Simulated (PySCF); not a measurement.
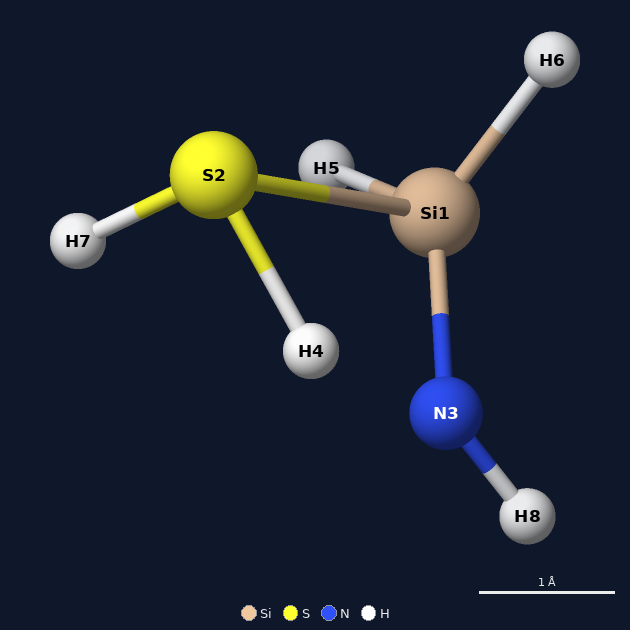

Simulated data, not a measurement (program: PySCF).

The view is orthographic, and the bar gives the scale. Geometry: start.

Reconstruct the coordinates (Å) as seen: x to the right, y up, z towards the viewer, origin at the mean of the atomic positions.

```xyz
8
H5NSSi
Si   0.55   0.40  -0.59
S   -1.10   0.68   1.17
N    0.63  -1.09   0.10
H   -0.37  -0.62   1.11
H   -0.26   0.74  -1.77
H    1.42   1.54  -0.32
H   -2.11   0.19   0.46
H    1.24  -1.85  -0.15
```

Timing: the PBE0-D4/def2-SVP run behind this (8 atoms in its input) needed 41 s of wall time on 4 threads of Arm Neoverse V2. The host was shared with other jobs, which can slow a run.
